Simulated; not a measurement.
## Molecular dynamics, with input and output: SiN₂H₆SF₂ (part 1 of 3)

SiN₂H₆SF₂, computed with RKS PBE-D4/def2-SVP.

It belongs to a series of runs on one base structure; here: dynamics from the highest image of the converged band. Figures and captions count atoms from 1; the log counts them from 0 in places.

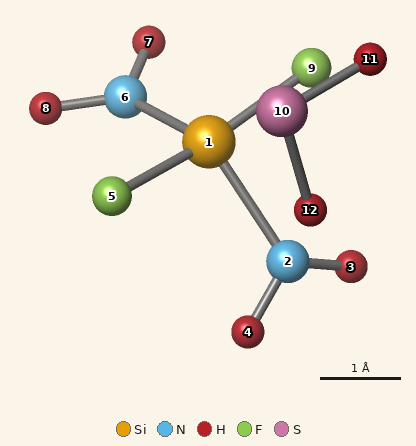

The starting structure (ball-and-stick view, seen at a tilt; atoms are numbered from 1 in the order of the input). Bond lengths as drawn: F–Si 1.68 Å, H–N 1.02 to 1.03 Å, H–S 1.36 to 1.55 Å and N–Si 1.71 to 1.81 Å.

## The input
```yaml
crystal:
  periodic: [false, false, false]
  atoms:
    - { symbol: Si, position_ang: [-0.005963, 0.030347, 0.316758] }
    - { symbol: "N", position_ang: [0.087156, -0.125595, 2.120695] }
    - { symbol: H, position_ang: [-0.778231, -0.360495, 2.619211] }
    - { symbol: H, position_ang: [0.624374, 0.589323, 2.623955] }
    - { symbol: F, position_ang: [1.505612, 0.748505, 0.230854] }
    - { symbol: "N", position_ang: [-0.773225, 1.226599, -0.642412] }
    - { symbol: H, position_ang: [-1.697368, 1.082074, -1.047014] }
    - { symbol: H, position_ang: [-0.254104, 2.01098, -1.034891] }
    - { symbol: F, position_ang: [-1.282465, -1.053886, 0.203727] }
    - { symbol: S, position_ang: [1.41445, -2.006761, 0.33336] }
    - { symbol: H, position_ang: [0.376428, -2.889128, 0.362945] }
    - { symbol: H, position_ang: [0.932239, -1.324063, 1.634511] }
basis:
  gaussian: { orbitals: def2-SVP }
hamiltonian:
  xc: pbe
  dispersion: d4
md:
  timestep: 0.5
  n_steps: 200
  ensemble: nve
  temperature: 100.0
  initial_velocities: maxwell_boltzmann
  seed: 2459
```

Machine: 4 threads of Intel Xeon (Granite Rapids), 32 GiB of memory available, shared host.

Launch command:
```bash
dft run input.yaml --threads 4 --pin off --max-ram 5120MiB --backend cpu --events-out ev --progress --plain --runs-dir out
```

## The program's output
```
Engine: dft, x86_64-unknown-linux-gnu
Functional definition: PBE
  parameter kappa = 0.804
  parameter beta = 0.06672455060314922
  exchange = pbe_x(kappa = kappa, mu = beta*pi^2/3)
  correlation = pbe_c(beta = beta)
1389 factors; their error is unknown
mean field evaluation 1: about -27183.6584 eV, gradient 9.0e1 eV
mean field evaluation 2: about -27129.6145 eV, gradient 1.6e2 eV
mean field evaluation 4: about -27198.4255 eV, gradient 1.4e1 eV
mean field evaluation 8: about -27198.8034 eV, gradient 1.4e-1 eV
mean field evaluation 16: about -27198.7179 eV, gradient 1.6e-3 eV
mean field -27198.71790882 eV, -999.5344471959 hartree, gradient 5.1e-5 eV, S^2 0.000000; 0 other end points of the search recorded, 0 dependent functions left out
the calculation of the forces begins
reference -27198.71794482 eV, -999.5344485191 hartree; 34, 34 occupied and 88, 88 virtual orbitals, 1389 factors
md step     0: t =     0.00 fs  T =   100.0 K  F+E_penalty+E_count = -27199.01701832 eV  E_kin = 0.129260 eV  conserved = -27198.88775832 eV  (29 SCF iters)
these checks for a lower state are left out or cut short: starts, cluster_reference, orbital_swaps, neighbouring_geometries, increment
1389 factors; their error is unknown
mean field -27198.71495368 eV, -999.5343385966 hartree, gradient 2.1e-5 eV, S^2 0.000000; 0 other end points of the search recorded, 0 dependent functions left out
the calculation of the forces begins
reference -27198.71498965 eV, -999.5343399186 hartree; 34, 34 occupied and 88, 88 virtual orbitals, 1389 factors
md step     1: t =     0.50 fs  T =    97.8 K  F+E_penalty+E_count = -27199.01411407 eV  E_kin = 0.126424 eV  conserved = -27198.88768983 eV  (30 SCF iters)
[... from here on the SCF iterations and repeated set-up lines of each step are left out, up to the last step ...]
md step     2: t =     1.00 fs  T =    92.1 K  F+E_penalty+E_count = -27199.00649742 eV  E_kin = 0.118986 eV  conserved = -27198.88751111 eV  (30 SCF iters)
md step     3: t =     1.50 fs  T =    84.8 K  F+E_penalty+E_count = -27198.99695510 eV  E_kin = 0.109656 eV  conserved = -27198.88729904 eV  (30 SCF iters)
md step     4: t =     2.00 fs  T =    78.6 K  F+E_penalty+E_count = -27198.98878856 eV  E_kin = 0.101643 eV  conserved = -27198.88714590 eV  (30 SCF iters)
md step     5: t =     2.50 fs  T =    75.2 K  F+E_penalty+E_count = -27198.98437928 eV  E_kin = 0.097261 eV  conserved = -27198.88711818 eV  (30 SCF iters)
md step     6: t =     3.00 fs  T =    75.0 K  F+E_penalty+E_count = -27198.98416323 eV  E_kin = 0.096939 eV  conserved = -27198.88722416 eV  (31 SCF iters)
md step     7: t =     3.50 fs  T =    76.7 K  F+E_penalty+E_count = -27198.98649844 eV  E_kin = 0.099087 eV  conserved = -27198.88741139 eV  (30 SCF iters)
md step     8: t =     4.00 fs  T =    78.0 K  F+E_penalty+E_count = -27198.98847570 eV  E_kin = 0.100883 eV  conserved = -27198.88759251 eV  (30 SCF iters)
md step     9: t =     4.50 fs  T =    77.0 K  F+E_penalty+E_count = -27198.98727526 eV  E_kin = 0.099590 eV  conserved = -27198.88768542 eV  (30 SCF iters)
md step    10: t =     5.00 fs  T =    72.6 K  F+E_penalty+E_count = -27198.98145010 eV  E_kin = 0.093803 eV  conserved = -27198.88764690 eV  (30 SCF iters)
md step    11: t =     5.50 fs  T =    65.1 K  F+E_penalty+E_count = -27198.97159985 eV  E_kin = 0.084110 eV  conserved = -27198.88749033 eV  (30 SCF iters)
md step    12: t =     6.00 fs  T =    56.4 K  F+E_penalty+E_count = -27198.96016472 eV  E_kin = 0.072885 eV  conserved = -27198.88727996 eV  (30 SCF iters)
md step    13: t =     6.50 fs  T =    49.0 K  F+E_penalty+E_count = -27198.95041714 eV  E_kin = 0.063311 eV  conserved = -27198.88710636 eV  (30 SCF iters)
md step    14: t =     7.00 fs  T =    44.9 K  F+E_penalty+E_count = -27198.94505420 eV  E_kin = 0.058008 eV  conserved = -27198.88704584 eV  (23 SCF iters)
md step    15: t =     7.50 fs  T =    44.8 K  F+E_penalty+E_count = -27198.94501720 eV  E_kin = 0.057894 eV  conserved = -27198.88712347 eV  (23 SCF iters)
md step    16: t =     8.00 fs  T =    47.8 K  F+E_penalty+E_count = -27198.94910434 eV  E_kin = 0.061803 eV  conserved = -27198.88730086 eV  (30 SCF iters)
md step    17: t =     8.50 fs  T =    51.9 K  F+E_penalty+E_count = -27198.95456083 eV  E_kin = 0.067064 eV  conserved = -27198.88749670 eV  (30 SCF iters)
md step    18: t =     9.00 fs  T =    54.7 K  F+E_penalty+E_count = -27198.95833656 eV  E_kin = 0.070710 eV  conserved = -27198.88762622 eV  (30 SCF iters)
md step    19: t =     9.50 fs  T =    54.8 K  F+E_penalty+E_count = -27198.95840815 eV  E_kin = 0.070771 eV  conserved = -27198.88763747 eV  (31 SCF iters)
md step    20: t =    10.00 fs  T =    51.9 K  F+E_penalty+E_count = -27198.95459961 eV  E_kin = 0.067071 eV  conserved = -27198.88752890 eV  (30 SCF iters)
md step    21: t =    10.50 fs  T =    47.4 K  F+E_penalty+E_count = -27198.94860218 eV  E_kin = 0.061252 eV  conserved = -27198.88735001 eV  (30 SCF iters)
md step    22: t =    11.00 fs  T =    43.3 K  F+E_penalty+E_count = -27198.94320404 eV  E_kin = 0.056024 eV  conserved = -27198.88718005 eV  (30 SCF iters)
md step    23: t =    11.50 fs  T =    41.7 K  F+E_penalty+E_count = -27198.94105016 eV  E_kin = 0.053954 eV  conserved = -27198.88709572 eV  (30 SCF iters)
md step    24: t =    12.00 fs  T =    43.6 K  F+E_penalty+E_count = -27198.94344923 eV  E_kin = 0.056313 eV  conserved = -27198.88713671 eV  (23 SCF iters)
md step    25: t =    12.50 fs  T =    48.3 K  F+E_penalty+E_count = -27198.94976011 eV  E_kin = 0.062473 eV  conserved = -27198.88728674 eV  (30 SCF iters)
md step    26: t =    13.00 fs  T =    54.3 K  F+E_penalty+E_count = -27198.95764680 eV  E_kin = 0.070166 eV  conserved = -27198.88748067 eV  (30 SCF iters)
md step    27: t =    13.50 fs  T =    59.2 K  F+E_penalty+E_count = -27198.96409127 eV  E_kin = 0.076457 eV  conserved = -27198.88763394 eV  (31 SCF iters)
md step    28: t =    14.00 fs  T =    61.1 K  F+E_penalty+E_count = -27198.96670768 eV  E_kin = 0.079028 eV  conserved = -27198.88768007 eV  (30 SCF iters)
md step    29: t =    14.50 fs  T =    59.7 K  F+E_penalty+E_count = -27198.96477656 eV  E_kin = 0.077177 eV  conserved = -27198.88759955 eV  (31 SCF iters)
md step    30: t =    15.00 fs  T =    55.8 K  F+E_penalty+E_count = -27198.95954557 eV  E_kin = 0.072116 eV  conserved = -27198.88742911 eV  (30 SCF iters)
md step    31: t =    15.50 fs  T =    51.4 K  F+E_penalty+E_count = -27198.95365290 eV  E_kin = 0.066405 eV  conserved = -27198.88724768 eV  (31 SCF iters)
md step    32: t =    16.00 fs  T =    48.6 K  F+E_penalty+E_count = -27198.94991111 eV  E_kin = 0.062773 eV  conserved = -27198.88713824 eV  (32 SCF iters)
md step    33: t =    16.50 fs  T =    48.6 K  F+E_penalty+E_count = -27198.95002041 eV  E_kin = 0.062872 eV  conserved = -27198.88714806 eV  (30 SCF iters)
md step    34: t =    17.00 fs  T =    51.5 K  F+E_penalty+E_count = -27198.95383541 eV  E_kin = 0.066569 eV  conserved = -27198.88726613 eV  (30 SCF iters)
md step    35: t =    17.50 fs  T =    55.8 K  F+E_penalty+E_count = -27198.95952896 eV  E_kin = 0.072097 eV  conserved = -27198.88743240 eV  (31 SCF iters)
md step    36: t =    18.00 fs  T =    59.5 K  F+E_penalty+E_count = -27198.96451451 eV  E_kin = 0.076944 eV  conserved = -27198.88757074 eV  (30 SCF iters)
md step    37: t =    18.50 fs  T =    61.1 K  F+E_penalty+E_count = -27198.96662866 eV  E_kin = 0.079005 eV  conserved = -27198.88762375 eV  (30 SCF iters)
md step    38: t =    19.00 fs  T =    59.9 K  F+E_penalty+E_count = -27198.96503400 eV  E_kin = 0.077460 eV  conserved = -27198.88757405 eV  (30 SCF iters)
md step    39: t =    19.50 fs  T =    56.5 K  F+E_penalty+E_count = -27198.96050605 eV  E_kin = 0.073061 eV  conserved = -27198.88744551 eV  (30 SCF iters)
md step    40: t =    20.00 fs  T =    52.4 K  F+E_penalty+E_count = -27198.95505580 eV  E_kin = 0.067763 eV  conserved = -27198.88729320 eV  (31 SCF iters)
md step    41: t =    20.50 fs  T =    49.4 K  F+E_penalty+E_count = -27198.95106807 eV  E_kin = 0.063887 eV  conserved = -27198.88718065 eV  (31 SCF iters)
md step    42: t =    21.00 fs  T =    48.9 K  F+E_penalty+E_count = -27198.95030596 eV  E_kin = 0.063151 eV  conserved = -27198.88715465 eV  (30 SCF iters)
md step    43: t =    21.50 fs  T =    51.0 K  F+E_penalty+E_count = -27198.95317622 eV  E_kin = 0.065949 eV  conserved = -27198.88722678 eV  (30 SCF iters)
md step    44: t =    22.00 fs  T =    55.1 K  F+E_penalty+E_count = -27198.95855368 eV  E_kin = 0.071187 eV  conserved = -27198.88736705 eV  (31 SCF iters)
md step    45: t =    22.50 fs  T =    59.4 K  F+E_penalty+E_count = -27198.96425358 eV  E_kin = 0.076738 eV  conserved = -27198.88751530 eV  (31 SCF iters)
md step    46: t =    23.00 fs  T =    62.2 K  F+E_penalty+E_count = -27198.96797512 eV  E_kin = 0.080370 eV  conserved = -27198.88760553 eV  (30 SCF iters)
md step    47: t =    23.50 fs  T =    62.5 K  F+E_penalty+E_count = -27198.96832781 eV  E_kin = 0.080733 eV  conserved = -27198.88759529 eV  (31 SCF iters)
md step    48: t =    24.00 fs  T =    60.3 K  F+E_penalty+E_count = -27198.96547815 eV  E_kin = 0.077990 eV  conserved = -27198.88748864 eV  (31 SCF iters)
md step    49: t =    24.50 fs  T =    57.0 K  F+E_penalty+E_count = -27198.96107843 eV  E_kin = 0.073741 eV  conserved = -27198.88733713 eV  (30 SCF iters)
md step    50: t =    25.00 fs  T =    54.4 K  F+E_penalty+E_count = -27198.95746961 eV  E_kin = 0.070255 eV  conserved = -27198.88721490 eV  (30 SCF iters)
md step    51: t =    25.50 fs  T =    53.7 K  F+E_penalty+E_count = -27198.95653972 eV  E_kin = 0.069360 eV  conserved = -27198.88718006 eV  (30 SCF iters)
md step    52: t =    26.00 fs  T =    55.4 K  F+E_penalty+E_count = -27198.95883308 eV  E_kin = 0.071589 eV  conserved = -27198.88724371 eV  (31 SCF iters)
md step    53: t =    26.50 fs  T =    58.8 K  F+E_penalty+E_count = -27198.96337284 eV  E_kin = 0.076005 eV  conserved = -27198.88736797 eV  (30 SCF iters)
md step    54: t =    27.00 fs  T =    62.5 K  F+E_penalty+E_count = -27198.96823452 eV  E_kin = 0.080744 eV  conserved = -27198.88749064 eV  (30 SCF iters)
md step    55: t =    27.50 fs  T =    64.9 K  F+E_penalty+E_count = -27198.97150286 eV  E_kin = 0.083945 eV  conserved = -27198.88755805 eV  (30 SCF iters)
md step    56: t =    28.00 fs  T =    65.4 K  F+E_penalty+E_count = -27198.97211101 eV  E_kin = 0.084564 eV  conserved = -27198.88754716 eV  (30 SCF iters)
md step    57: t =    28.50 fs  T =    64.0 K  F+E_penalty+E_count = -27198.97021179 eV  E_kin = 0.082742 eV  conserved = -27198.88746998 eV  (30 SCF iters)
md step    58: t =    29.00 fs  T =    61.6 K  F+E_penalty+E_count = -27198.96699971 eV  E_kin = 0.079636 eV  conserved = -27198.88736390 eV  (30 SCF iters)
md step    59: t =    29.50 fs  T =    59.5 K  F+E_penalty+E_count = -27198.96413403 eV  E_kin = 0.076861 eV  conserved = -27198.88727303 eV  (30 SCF iters)
md step    60: t =    30.00 fs  T =    58.7 K  F+E_penalty+E_count = -27198.96304371 eV  E_kin = 0.075812 eV  conserved = -27198.88723134 eV  (30 SCF iters)
md step    61: t =    30.50 fs  T =    59.7 K  F+E_penalty+E_count = -27198.96438742 eV  E_kin = 0.077135 eV  conserved = -27198.88725207 eV  (31 SCF iters)
md step    62: t =    31.00 fs  T =    62.3 K  F+E_penalty+E_count = -27198.96784122 eV  E_kin = 0.080516 eV  conserved = -27198.88732523 eV  (30 SCF iters)
md step    63: t =    31.50 fs  T =    65.6 K  F+E_penalty+E_count = -27198.97225907 eV  E_kin = 0.084838 eV  conserved = -27198.88742098 eV  (30 SCF iters)
md step    64: t =    32.00 fs  T =    68.6 K  F+E_penalty+E_count = -27198.97615178 eV  E_kin = 0.088654 eV  conserved = -27198.88749737 eV  (30 SCF iters)
md step    65: t =    32.50 fs  T =    70.3 K  F+E_penalty+E_count = -27198.97834249 eV  E_kin = 0.090826 eV  conserved = -27198.88751682 eV  (30 SCF iters)
md step    66: t =    33.00 fs  T =    70.5 K  F+E_penalty+E_count = -27198.97854399 eV  E_kin = 0.091079 eV  conserved = -27198.88746541 eV  (30 SCF iters)
md step    67: t =    33.50 fs  T =    69.8 K  F+E_penalty+E_count = -27198.97755798 eV  E_kin = 0.090192 eV  conserved = -27198.88736593 eV  (30 SCF iters)
md step    68: t =    34.00 fs  T =    69.4 K  F+E_penalty+E_count = -27198.97691620 eV  E_kin = 0.089647 eV  conserved = -27198.88726915 eV  (30 SCF iters)
md step    69: t =    34.50 fs  T =    70.3 K  F+E_penalty+E_count = -27198.97809779 eV  E_kin = 0.090871 eV  conserved = -27198.88722681 eV  (30 SCF iters)
md step    70: t =    35.00 fs  T =    73.1 K  F+E_penalty+E_count = -27198.98174699 eV  E_kin = 0.094487 eV  conserved = -27198.88725973 eV  (30 SCF iters)
md step    71: t =    35.50 fs  T =    77.4 K  F+E_penalty+E_count = -27198.98735606 eV  E_kin = 0.100009 eV  conserved = -27198.88734691 eV  (30 SCF iters)
md step    72: t =    36.00 fs  T =    82.1 K  F+E_penalty+E_count = -27198.99358122 eV  E_kin = 0.106140 eV  conserved = -27198.88744089 eV  (31 SCF iters)
md step    73: t =    36.50 fs  T =    86.2 K  F+E_penalty+E_count = -27198.99896617 eV  E_kin = 0.111470 eV  conserved = -27198.88749632 eV  (30 SCF iters)
md step    74: t =    37.00 fs  T =    89.1 K  F+E_penalty+E_count = -27199.00264057 eV  E_kin = 0.115148 eV  conserved = -27198.88749307 eV  (30 SCF iters)
md step    75: t =    37.50 fs  T =    90.7 K  F+E_penalty+E_count = -27199.00463843 eV  E_kin = 0.117196 eV  conserved = -27198.88744290 eV  (30 SCF iters)
md step    76: t =    38.00 fs  T =    91.6 K  F+E_penalty+E_count = -27199.00573043 eV  E_kin = 0.118352 eV  conserved = -27198.88737822 eV  (30 SCF iters)
md step    77: t =    38.50 fs  T =    92.5 K  F+E_penalty+E_count = -27199.00692810 eV  E_kin = 0.119595 eV  conserved = -27198.88733300 eV  (30 SCF iters)
md step    78: t =    39.00 fs  T =    94.1 K  F+E_penalty+E_count = -27199.00895704 eV  E_kin = 0.121632 eV  conserved = -27198.88732519 eV  (30 SCF iters)
md step    79: t =    39.50 fs  T =    96.4 K  F+E_penalty+E_count = -27199.01196657 eV  E_kin = 0.124615 eV  conserved = -27198.88735163 eV  (30 SCF iters)
md step    80: t =    40.00 fs  T =    99.2 K  F+E_penalty+E_count = -27199.01555979 eV  E_kin = 0.128163 eV  conserved = -27198.88739689 eV  (30 SCF iters)
md step    81: t =    40.50 fs  T =   101.8 K  F+E_penalty+E_count = -27199.01903264 eV  E_kin = 0.131590 eV  conserved = -27198.88744256 eV  (30 SCF iters)
md step    82: t =    41.00 fs  T =   103.8 K  F+E_penalty+E_count = -27199.02166777 eV  E_kin = 0.134195 eV  conserved = -27198.88747279 eV  (30 SCF iters)
md step    83: t =    41.50 fs  T =   104.8 K  F+E_penalty+E_count = -27199.02299830 eV  E_kin = 0.135524 eV  conserved = -27198.88747437 eV  (30 SCF iters)
md step    84: t =    42.00 fs  T =   104.9 K  F+E_penalty+E_count = -27199.02301895 eV  E_kin = 0.135579 eV  conserved = -27198.88744044 eV  (30 SCF iters)
md step    85: t =    42.50 fs  T =   104.4 K  F+E_penalty+E_count = -27199.02227484 eV  E_kin = 0.134895 eV  conserved = -27198.88738014 eV  (30 SCF iters)
md step    86: t =    43.00 fs  T =   104.0 K  F+E_penalty+E_count = -27199.02170311 eV  E_kin = 0.134382 eV  conserved = -27198.88732100 eV  (30 SCF iters)
md step    87: t =    43.50 fs  T =   104.4 K  F+E_penalty+E_count = -27199.02220370 eV  E_kin = 0.134908 eV  conserved = -27198.88729619 eV  (30 SCF iters)
md step    88: t =    44.00 fs  T =   105.8 K  F+E_penalty+E_count = -27199.02413888 eV  E_kin = 0.136817 eV  conserved = -27198.88732235 eV  (30 SCF iters)
md step    89: t =    44.50 fs  T =   108.1 K  F+E_penalty+E_count = -27199.02709411 eV  E_kin = 0.139709 eV  conserved = -27198.88738498 eV  (30 SCF iters)
md step    90: t =    45.00 fs  T =   110.4 K  F+E_penalty+E_count = -27199.03010469 eV  E_kin = 0.142659 eV  conserved = -27198.88744599 eV  (30 SCF iters)
```

Cost: the PBE-D4/def2-SVP dynamics run behind this (12 atoms in its input) took 2.2 min of wall time on 4 threads of Intel Xeon 6975P-C (Granite Rapids). The machine was shared, and the program was a development build.
